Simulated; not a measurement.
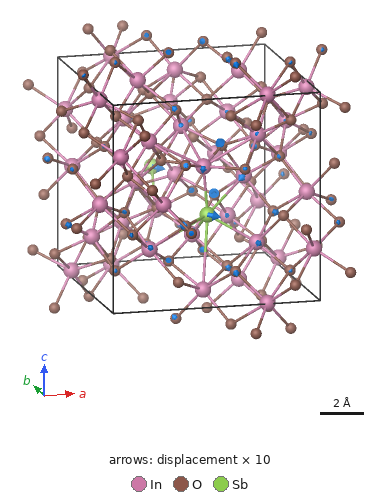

A relaxation of a defect cell of composition In32O47Sb. The starting structure is drawn; blue arrows show the displacements, magnified 10 times.

The picture is a ball-and-stick view of the cell of the calculation, seen slightly off an axis.

Method: DFT, HSE06, PAW, plane waves. Settings: plane-wave cutoff 420 eV; k-point mesh 1 × 1 × 1; mesh shifted by (0.25, 0.25, 0.25); collinear spin; atoms relaxed in a fixed cell; force threshold 0.03 eV/Å; at most 80 steps.

Describe the change and its energy.

Answer. Over 6 geometry steps the energy falls by 30.6 meV per cell of the calculation. Largest force component: 0.16 eV/Å at the start, 0.019 eV/Å at the end. The largest move is that of the Sb atom, 0.067 Å roughly along [3 −1 −1]. By element the largest moves are Sb 0.067 Å, O 0.063 Å, In 0.041 Å. The cell doesn't change. Near-neighbour distances that change, for instance: In–Sb 3.181 → 3.118 Å, O–Sb 2.065 → 2.126 Å, In–O 2.221 → 2.275 Å, In–O 2.328 → 2.288 Å. Bond angles that change, for instance: In–O–In 115.9° → 111.6°, O–In–Sb 76.2° → 79.5°, In–O–Sb 107.6° → 104.4°.

The HSE06 relaxation behind this (80 atoms in its input) took 2 min on one NVIDIA GB200 GPU, with 8 threads of Arm Neoverse V2. The command was `dft run in.yaml --threads 8 --pin off --max-ram 118750MiB --runs-dir r --events-out ev --progress --plain --backend cuda --devices 0, --max-vram 170GiB`. The host was shared, and the program was a development build.
